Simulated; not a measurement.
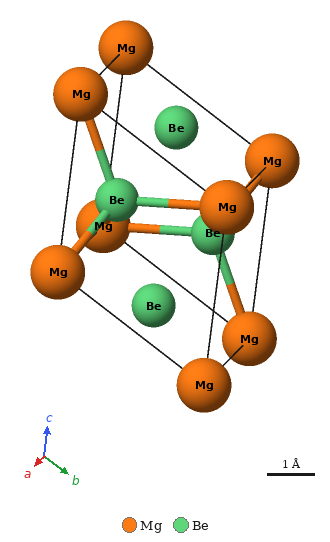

*The starting structure (ball-and-stick view of the cell of the calculation, seen slightly off an axis).*

**Geometry relaxation, with input and output: MgBe$_{3}$**

The run: geometry relaxation of MgBe$_{3}$ (I4/mmm, 4 atoms in the cell). Method and program: DFT, r2SCAN, dispersion d3bj, plane waves, PAW, no spin polarisation.

The structure was built on a prototype by a generator; it need not be a known phase.

**The input**
```yaml
crystal:
  lattice:
    - [-1.9793823626, 1.9793823626, 2.8081621582]
    - [1.9793823626, -1.9793823626, 2.8081621582]
    - [1.9793823626, 1.9793823626, -2.8081621582]
  atoms:
    - { symbol: Mg, position: [0.0, 0.0, 0.0] }
    - { symbol: Be, position: [0.5, 0.5, 0.0] }
    - { symbol: Be, position: [0.25, 0.75, 0.5] }
    - { symbol: Be, position: [0.75, 0.25, 0.5] }
kpoints:
  mp_grid: { grid: [16, 16, 16] }
hamiltonian:
  xc: r2scan
  dispersion: d3bj
scf:
  occupations: { method: gaussian, width: 0.1 }
output:
  forces: true
  eigenvalues: true
  stress: true
relax:
  adjacent_minimum: "off"
  f_tol: 0.01
  max_steps: 80
  cell: { stress_tol: 0.05 }
```

Run as:
```bash
dft run input.yaml --threads 1 --pin off --max-ram 2560MiB --backend cpu --events-out ev --progress --plain --runs-dir out
```

**Log**
```
Warning: the engine holds no damping parameters fitted to this dispersion correction and functional, so the run takes those fitted to r2scan beside the three-body term, which d3bj leaves out (hamiltonian.dispersion, under Limitations)
Engine: dft, aarch64-unknown-linux-gnu
Pseudopotentials: kind: paw
Pseudopotential: Mg, paw, valence charge 10, recommended cutoff 500 eV (meta_gga), Mg.paw
Pseudopotential: Be, paw, valence charge 2, recommended cutoff 500 eV (meta_gga), Be.paw
Functional definition: r2SCAN
  parameter k0 = 0.174
  parameter k1 = 0.065
  parameter a1 = 4.9479
  exchange = r2scan_x(k0 = k0, k1 = k1, a1 = a1)
  correlation = r2scan_c
Crystal: 4 atoms, lattice volume = 44.009 Å³
Basis set: ecut = 500 eV, 1139 PW (Γ), exchange–correlation on 120×120×120 points (64 copies of the dense FFT grid, shifted against one another)
Bands: 12, of which v1, the nominal top of the filled ones, is band 8 counted from 1 (7 counted from 0)
Symmetry: 16 space group operations
Space group: I4/mmm (ITA 139), of the structure as read, at distance tolerance 3.5e-5 Å
k-points: 349 of 4096
Non-local potential: Mg, projectors of the file, l = 0: 3, l = 1: 2, l = 2: 1
Non-local potential: Be, projectors of the file, l = 0: 2, l = 1: 2, l = 2: 1
PAW form: soft (Blöchl's): semilocal exchange-correlation on the pseudo side does not see the compensation charge
PAW frozen core: Mg, regenerated for the run's functional (the file was generated under x = pbe(κ = 0.804, μ = 0.2195149727645171), c = pbe(β = 0.06672455060314922))
PAW frozen core: Be, regenerated for the run's functional (the file was generated under x = pbe(κ = 0.804, μ = 0.2195149727645171), c = pbe(β = 0.06672455060314922))
PAW one-centre angular grid: Mg, 302 points (default); XC on 224 Gauss nodes
PAW one-centre angular grid: Be, 302 points (default); XC on 255 of its mesh's 2635 points in the sphere
Initial density: superposition of atomic densities (neutral atoms: chi_scale 0, normalization atom), corrected by the library's trained network
Initial wavefunctions: pseudopotential atomic-orbital guess
Functional: x = r2scan, c = r2scan; τ floored in thin density (d = 2e-4 eV/Å³)
SCF iter   1: F=—  HF=-2205.457270 eV  |F-HF|=—  |Δ(HF+E_count)|=         —  Δρ=6.83e-3  dr2=1.52e-2  dr2_τ=5.69e-2  ethr=1.77e-3  ⟨swp⟩=5.9  Hψ=25223  notcnv=0
preconditioner: auto → Kerker (q_TF=auto, 2.305 Å⁻¹)  [metal: Δε(μ)=0.002 eV  Ē_g=8.120 eV  σ=0.100 eV  W_gap=0.01  n_scr=14 (ndim 8)  ℏωp=15.8 eV  f_vac=0.000  D(μ)=0.96/eV (n_scr^D=8)]
SCF iter   2: F=—  HF=-2205.484276 eV  |F-HF|=—  |Δ(HF+E_count)|=   2.70e-2  Δρ=3.94e-3  dr2=6.73e-3  dr2_τ=7.76e-5  ethr=9.51e-5  ⟨swp⟩=2.0  Hψ=11161  notcnv=0  defer=7
SCF iter   3: F=—  HF=-2205.483582 eV  |F-HF|=—  |Δ(HF+E_count)|=   6.94e-4  Δρ=1.04e-3  dr2=5.82e-4  dr2_τ=2.32e-5  ethr=4.21e-5  ⟨swp⟩=2.0  Hψ=5491  notcnv=0  defer=7
SCF iter   4: F=—  HF=-2205.483452 eV  |F-HF|=—  |Δ(HF+E_count)|=   1.30e-4  Δρ=1.53e-4  dr2=1.62e-5  dr2_τ=3.41e-7  ethr=3.64e-6  ⟨swp⟩=2.4  Hψ=5431  notcnv=0  defer=7
SCF iter   5: F=—  HF=-2205.483449 eV  |F-HF|=—  |Δ(HF+E_count)|=   3.22e-6  Δρ=3.77e-5  dr2=1.06e-6  dr2_τ=1.52e-8  ethr=1.01e-7  ⟨swp⟩=2.7  Hψ=6972  notcnv=0  defer=7
SCF iter   6: F=-2205.483448 eV  HF=-2205.483448 eV  |F-HF|=1.45e-9  |Δ(HF+E_count)|=   3.35e-7  Δρ=5.90e-6  dr2=1.20e-8  dr2_τ=2.32e-9  ethr=6.25e-10  ⟨swp⟩=5.5  Hψ=18612  notcnv=0
SCF 1 converged in 6 iterations: F = -2205.483448 eV  dr2 = 1.20e-8
  greatest PAW one-centre occupation: 1.000 electrons in one spin orbital (limit 2), on the Mg atom at site 0 (counted from 0), in its partial waves of l = 0
relax step   1: F+E_penalty+E_count = -2205.48344845 eV  Δ(F+E_penalty+E_count) = +0.000e0 eV  max|allowed force component| = 4.770e-18 eV/Å  Δτ_max = 0.0000 Å  P = -2.508 GPa  Ω = 44.009 Å³  (6 SCF iters, dr2 threshold 1.00e-7 eV, accepted)
Crystal: 4 atoms, lattice volume = 42.994 Å³
Basis set: ecut = 500 eV, 1067 PW (Γ), exchange–correlation on 120×120×120 points (64 copies of the dense FFT grid, shifted against one another)
Initial density: handed on by an earlier stage of this run
Initial wavefunctions: those handed on with the density
iter 1 solved again at ethr=3.89e-6 eV; its pass at ethr=3.10e-3 eV (dr2=6.23e-4 eV) is discarded
SCF iter   1: F=—  HF=-2205.492147 eV  |F-HF|=—  |Δ(HF+E_count)|=         —  Δρ=8.76e-4  dr2=6.24e-4  dr2_τ=5.59e-4  ethr=3.89e-6  ⟨swp⟩=1.2  Hψ=31338  notcnv=0
preconditioner: auto → Kerker (q_TF=auto, 2.314 Å⁻¹)  [metal: Δε(μ)=0.002 eV  Ē_g=8.279 eV  σ=0.100 eV  W_gap=0.01  n_scr=14 (ndim 8)  ℏωp=16.0 eV  f_vac=0.000  D(μ)=0.94/eV (n_scr^D=8)]
SCF iter   2: F=—  HF=-2205.493515 eV  |F-HF|=—  |Δ(HF+E_count)|=   1.37e-3  Δρ=6.51e-4  dr2=3.86e-4  dr2_τ=1.62e-6  ethr=3.89e-6  ⟨swp⟩=2.9  Hψ=6822  notcnv=0
SCF iter   3: F=—  HF=-2205.493390 eV  |F-HF|=—  |Δ(HF+E_count)|=   1.25e-4  Δρ=1.18e-4  dr2=7.40e-6  dr2_τ=7.61e-7  ethr=2.41e-6  ⟨swp⟩=2.0  Hψ=5495  notcnv=0
SCF iter   4: F=—  HF=-2205.493395 eV  |F-HF|=—  |Δ(HF+E_count)|=   5.16e-6  Δρ=5.54e-5  dr2=1.62e-6  dr2_τ=5.11e-8  ethr=4.63e-8  ⟨swp⟩=2.0  Hψ=5623  notcnv=0
SCF iter   5: F=-2205.493395 eV  HF=-2205.493395 eV  |F-HF|=4.96e-8  |Δ(HF+E_count)|=   3.18e-8  Δρ=1.47e-5  dr2=1.31e-7  dr2_τ=2.69e-9  ethr=2.50e-9  ⟨swp⟩=5.1  Hψ=19052  notcnv=0
SCF 2 converged in 5 iterations: F = -2205.493395 eV  dr2 = 1.31e-7
relax step   2: F+E_penalty+E_count = -2205.49339509 eV  Δ(F+E_penalty+E_count) = -9.947e-3 eV  max|allowed force component| = 3.903e-18 eV/Å  Δτ_max = 0.0000 Å  P = -0.563 GPa  Ω = 42.994 Å³  energy of the carried Pulay correction = +1.105e-4 eV  (5 SCF iters, dr2 threshold 4.00e-7 eV, accepted)
Crystal: 4 atoms, lattice volume = 42.709 Å³
iter 1 solved again at ethr=3.57e-7 eV; its pass at ethr=3.10e-3 eV (dr2=5.71e-5 eV) is discarded
SCF iter   1: F=—  HF=-2205.493811 eV  |F-HF|=—  |Δ(HF+E_count)|=         —  Δρ=2.58e-4  dr2=5.44e-5  dr2_τ=4.63e-5  ethr=3.57e-7  ⟨swp⟩=2.3  Hψ=30153  notcnv=0
preconditioner: auto → Kerker (q_TF=auto, 2.316 Å⁻¹)  [metal: Δε(μ)=0.004 eV  Ē_g=8.320 eV  σ=0.100 eV  W_gap=0.02  n_scr=14 (ndim 8)  ℏωp=16.1 eV  f_vac=0.000  D(μ)=0.94/eV (n_scr^D=8)]
SCF iter   2: F=—  HF=-2205.493922 eV  |F-HF|=—  |Δ(HF+E_count)|=   1.11e-4  Δρ=1.94e-4  dr2=3.40e-5  dr2_τ=1.20e-7  ethr=3.40e-7  ⟨swp⟩=2.2  Hψ=5862  notcnv=0
SCF iter   3: F=—  HF=-2205.493911 eV  |F-HF|=—  |Δ(HF+E_count)|=   1.14e-5  Δρ=3.48e-5  dr2=6.59e-7  dr2_τ=5.99e-8  ethr=2.13e-7  ⟨swp⟩=2.0  Hψ=5480  notcnv=0
SCF iter   4: F=-2205.493911 eV  HF=-2205.493911 eV  |F-HF|=2.84e-8  |Δ(HF+E_count)|=   3.89e-7  Δρ=1.69e-5  dr2=1.47e-7  dr2_τ=4.63e-9  ethr=2.50e-9  ⟨swp⟩=5.1  Hψ=19020  notcnv=0
SCF 3 converged in 4 iterations: F = -2205.493911 eV  dr2 = 1.47e-7
relax step   3: F+E_penalty+E_count = -2205.49391095 eV  Δ(F+E_penalty+E_count) = -5.159e-4 eV  max|allowed force component| = 5.204e-18 eV/Å  Δτ_max = 0.0000 Å  P = +0.022 GPa  Ω = 42.709 Å³  energy of the carried Pulay correction = +1.423e-4 eV  (4 SCF iters, dr2 threshold 4.00e-7 eV, accepted)
Initial wavefunctions: pseudopotential atomic-orbital guess (no wavefunctions were taken with the density)
iter 1 solved again at ethr=5.57e-9 eV; its pass at ethr=3.10e-3 eV (dr2=8.92e-7 eV) is discarded
SCF iter   1: F=—  HF=-2205.493763 eV  |F-HF|=—  |Δ(HF+E_count)|=         —  Δρ=2.06e-5  dr2=1.48e-7  dr2_τ=1.47e-7  ethr=5.57e-9  ⟨swp⟩=3.4  Hψ=38226  notcnv=0
preconditioner: auto → Kerker (q_TF=auto, 2.316 Å⁻¹)  [metal: Δε(μ)=0.006 eV  Ē_g=8.320 eV  σ=0.100 eV  W_gap=0.03  n_scr=14 (ndim 8)  ℏωp=16.1 eV  f_vac=0.000  D(μ)=0.94/eV (n_scr^D=8)]
SCF iter   2: F=—  HF=-2205.493763 eV  |F-HF|=—  |Δ(HF+E_count)|=   1.71e-7  Δρ=1.22e-5  dr2=5.91e-8  dr2_τ=2.51e-9  ethr=9.24e-10  ⟨swp⟩=2.0  Hψ=6990  notcnv=0
SCF iter   3: F=—  HF=-2205.493763 eV  |F-HF|=—  |Δ(HF+E_count)|=   1.25e-8  Δρ=9.81e-7  dr2=3.19e-10  dr2_τ=7.01e-11  ethr=3.69e-10  ⟨swp⟩=2.0  Hψ=5593  notcnv=0
SCF iter   4: F=-2205.493763 eV  HF=-2205.493763 eV  |F-HF|=4.77e-11  |Δ(HF+E_count)|=  1.53e-10  Δρ=4.11e-7  dr2=2.17e-11  dr2_τ=7.36e-12  ethr=1.00e-12  ⟨swp⟩=4.6  Hψ=15311  notcnv=0
SCF 4 converged in 4 iterations: F = -2205.493763 eV  dr2 = 2.17e-11
relax step   4: F+E_penalty+E_count = -2205.49376269 eV  Δ(F+E_penalty+E_count) = +1.483e-4 eV  max|allowed force component| = 1.301e-18 eV/Å  Δτ_max = 0.0000 Å  P = +0.023 GPa  Ω = 42.709 Å³  stress off target by 2.59e-2 GPa  SCF on the basis re-selected at this cell (its energy is not comparable with the rows above)  (4 SCF iters)
```

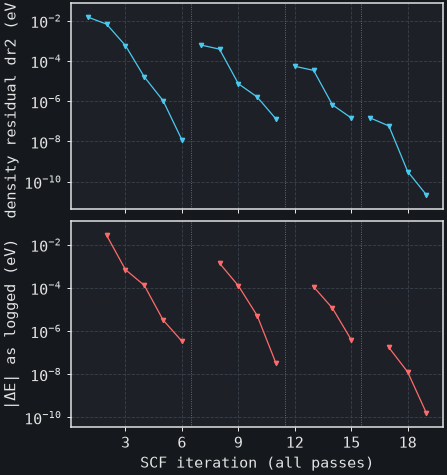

*Convergence of the self-consistent field: density residual dr2 and size of the energy change against the SCF iteration. The dotted lines part the SCF passes of the relaxation: geometry steps, rejected trials and re-solves on a re-selected basis.*

The passes take 6, 5, 4 and 4 iterations.

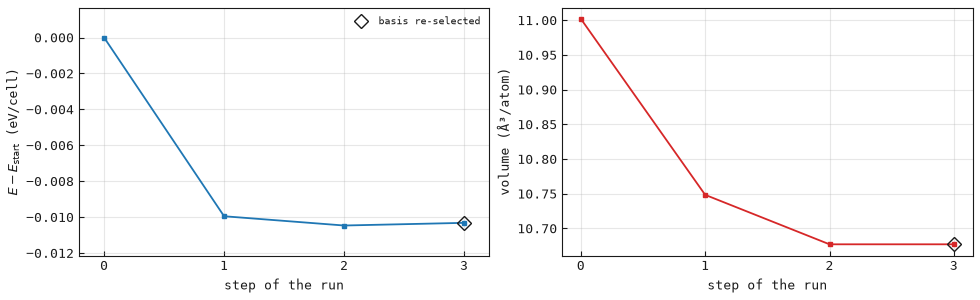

*Progress of the relaxation, step by step (the first geometry is step 0 here and step 1 in the log).*

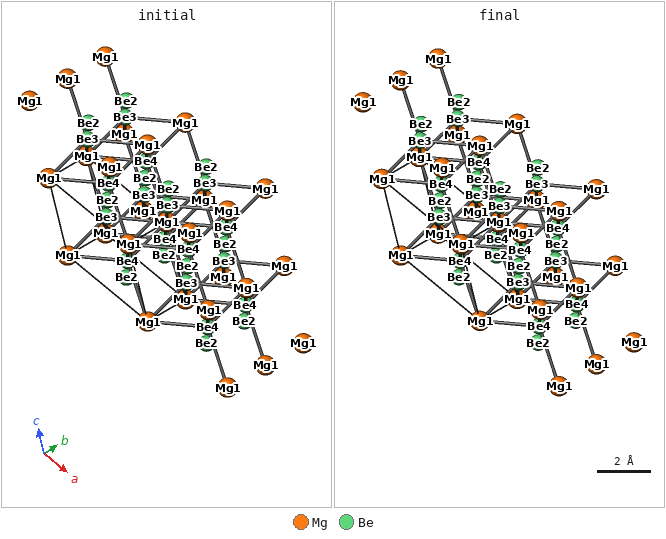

*Before (left) and after (right) the relaxation, at one scale (ball-and-stick view of the cell of the calculation, repeated 2 × 2 × 2, seen slightly off an axis).*

The atoms keep their places relative to the cell (all moves are under 0.005 Å). The volume changes by −3.0 %, with a = b = c 3.965 → 3.925 Å (−1.0 %). Among the contacts that change: Mg1–Be3 2.427 → 2.403 Å. The space group stays I4/mmm (No. 139). After 2 geometry steps the energy has fallen by 10.5 meV per cell of the calculation. All forces vanish by symmetry, so only the cell relaxes. Pressure: −2.51 GPa at the start and 0.02 GPa at the end. A last SCF at the same geometry on a re-selected plane-wave basis shifts the energy by +0.1 meV per cell of the calculation. (Atoms are counted from 1 in the order of the input.)

```
basis re-selected at this cell: Δ(F+E_penalty+E_count) = +1.483e-4 eV, ΔP = +0.002 GPa vs the last step (what re-selecting the basis moved, of the pressure what is left beyond the Pulay correction that the steps carried, after the strain that the cell walked since its last selection, with what the two solves' SCF thresholds leave and, on support functions, any second-order correction that the steps lacked; it is no measure of the basis error at this ecutwfc). This SCF's stress stands 2.59e-2 GPa from its target on what of the cell is left free (relax.cell.stress_tol is 5.00e-2 GPa) and its largest allowed force component is 1.30e-18 eV/Å (relax.f_tol is 1.00e-2 eV/Å): within both
SCF converged after 4 iterations
Free energy (F): -2205.493763 eV
Harris-Foulkes:  -2205.493763 eV  (|F-HF|=4.77e-11)
Internal energy: -2205.489083 eV  (E = F + TS)
E sigma→0 (E₀):  -2205.491423 eV
Entropy (-TS):   -0.004680 eV (-1.170 meV/atom)
Fermi energy:    8.024191 eV
--- Per-component energies (eV) ---
  E_band       = -329.168394
  E_kinetic    = 134.326373
  E_local      = -1677.669761  (includes V_loc(G=0)·N_el)
  E_nonlocal   = 107.840434
  E_hartree    = 625.019731
  E_xc         = -82.937192
  E_vxc        = -104.643073  (∫ρ·V_xc dr)
  E_paw        = -477.296792  (= ΣΔE_a)
  E_vpaw       = -44.028701  (= ΣTr[D̂ρ^β])
  E_aug_tail   = -0.000004  (compensation charges beyond the density's cutoff)
  E_vtau       = 4.966770  (kinetic-family band-sum trace: ∫τ·v_τ [+ j·A + Jᵃ·Aᵃ] dr)
  E_ewald      = -834.072707
  E_disp       = -0.636875  (pairwise vdW)
  E_core_change = -0.062289  (= ΣΔE_core)
  E_smearing   = -0.004680  (= −TS)
  E_closure    = 0.000000  (closes the sum)
  Σ components = -2205.493763   (vs F -2205.493763, Δ=0.00e0)
--- Forces (eV/Å), atoms counted from 1 ---
  atom   1  Mg     0.00000000     0.00000000     0.00000000
  atom   2  Be    -0.00000000     0.00000000     0.00000000
  atom   3  Be     0.00000000     0.00000000     0.00000000
  atom   4  Be     0.00000000    -0.00000000     0.00000000
  max |Σ_I F_I| component: 1.73e-18 eV/Å
--- Stress (GPa, compression-positive) ---
        0.025927       0.000000       0.000000
        0.000000       0.025927       0.000000
        0.000000       0.000000       0.018220
  P = ⅓ Tr σ = 0.0234 GPa (0.234 kbar)
--- Band table (eV; the first three rows and the last of 349) ---
  k-point 0: bands = ["-70.6350", "-35.7471", "-35.7467", "-35.7467", "-2.8087", "8.3260", "8.3260", "8.3398", "9.9013", "9.9013", "9.9031", "13.2766"]
  k-point 1: bands = ["-70.6350", "-35.7471", "-35.7468", "-35.7467", "-2.7399", "7.7935", "7.8021", "8.2664", "9.7117", "10.5420", "10.5485", "12.4915"]
  k-point 2: bands = ["-70.6349", "-35.7473", "-35.7472", "-35.7469", "-2.5334", "6.9634", "6.9686", "8.1082", "9.0856", "11.2473", "11.6518", "11.6749"]
  k-point 348: bands = ["-70.6348", "-35.7509", "-35.7484", "-35.7484", "1.4695", "1.5249", "4.4278", "4.4278", "7.2347", "8.9754", "15.9077", "15.9077"]
--- Relaxed structure (3 steps of the walk, 3 accepted, 1 SCFs on fresh bases) ---
  F+E_penalty+E_count = -2205.49376269 eV   max|allowed force component| = 1.301e-18 eV/Å   (the final SCF, on the basis selected at the relaxed cell)
  cell:  # Å, volume = 42.7087 Å³
    - [-1.9598133763737604, 1.9598133763737604, 2.7798846435885776]
    - [1.9598133763737604, -1.9598133763737604, 2.7798846435885776]
    - [1.9598133763737604, 1.9598133763737604, -2.7798846435885776]
  atoms:
    - { symbol: Mg, position: [8.118885804768717e-35, 6.3016160754354175e-34, 8.01533470942844e-34] }
    - { symbol: Be, position: [0.4999999999999999, 0.4999999999999999, -2.087878331237408e-34] }
    - { symbol: Be, position: [0.24999999999999994, 0.75, 0.5] }
    - { symbol: Be, position: [0.75, 0.24999999999999994, 0.5] }
```

**Trajectory as extended XYZ (Å, eV, eV/Å), 4 frames, from step=1 to step=4**
```
4
Lattice="-1.9794 1.9794 2.8082 1.9794 -1.9794 2.8082 1.9794 1.9794 -2.8082" Properties=species:S:1:pos:R:3:forces:R:3 step=1 energy=-2205.48345 pressure_GPa=-2.51
Mg    0.0000    0.0000    0.0000    0.0000   0.0000   0.0000
Be    0.0000    0.0000    2.8082    0.0000   0.0000   0.0000
Be    1.9794    0.0000    1.4041    0.0000   0.0000   0.0000
Be    0.0000    1.9794    1.4041    0.0000   0.0000   0.0000
4
Lattice="-1.9641 1.9641 2.7862 1.9641 -1.9641 2.7862 1.9641 1.9641 -2.7862" Properties=species:S:1:pos:R:3:forces:R:3 step=2 energy=-2205.49339 pressure_GPa=-0.56
Mg    0.0000    0.0000    0.0000    0.0000   0.0000   0.0000
Be    0.0000    0.0000    2.7862    0.0000   0.0000   0.0000
Be    1.9641    0.0000    1.3931    0.0000   0.0000   0.0000
Be    0.0000    1.9641    1.3931    0.0000   0.0000   0.0000
4
Lattice="-1.9598 1.9598 2.7799 1.9598 -1.9598 2.7799 1.9598 1.9598 -2.7799" Properties=species:S:1:pos:R:3:forces:R:3 step=3 energy=-2205.49391 pressure_GPa=0.02
Mg    0.0000    0.0000    0.0000    0.0000   0.0000   0.0000
Be    0.0000    0.0000    2.7799    0.0000   0.0000   0.0000
Be    1.9598    0.0000    1.3899    0.0000   0.0000   0.0000
Be    0.0000    1.9598    1.3899    0.0000   0.0000   0.0000
4
Lattice="-1.9598 1.9598 2.7799 1.9598 -1.9598 2.7799 1.9598 1.9598 -2.7799" Properties=species:S:1:pos:R:3:forces:R:3 step=4 energy=-2205.49376 pressure_GPa=0.02
Mg    0.0000    0.0000    0.0000    0.0000   0.0000   0.0000
Be    0.0000    0.0000    2.7799    0.0000   0.0000   0.0000
Be    1.9598    0.0000    1.3899    0.0000   0.0000   0.0000
Be    0.0000    1.9598    1.3899    0.0000   0.0000   0.0000
```

**Results in brief**

| quantity | value |
| --- | --- |
| outcome | converged |
| space group (tolerance 0.01 Å) | I4/mmm (139) |
| electrons treated | 16 |
| free energy | −2205.4938 eV |
| Fermi energy | 8.024 eV |
| gap on the k-point mesh | none (metallic) |
| pressure | 0.02 GPa |
| final volume | 42.71 Å³ |
| largest force (length of the vector) at the end | under 0.001 eV/Å |
| final cell | a = 3.925 Å, b = 3.925 Å, c = 3.925 Å, α = 120.10°, β = 120.10°, γ = 89.83° |
| hardware | 1 thread of Arm Neoverse V1, 112 GiB of memory available, shared host |
| wall time | 98 s |
| peak memory | 0.62 GiB |

**Remarks**

Settings chosen away from the usual ones: hamiltonian.dispersion set to d3bj; hamiltonian.xc set to r2scan (from pbe); basis.ecutwfc removed. Notes on the run: the dispersion correction has no parameters fitted for this combination and takes those fitted for r2SCAN with other terms.
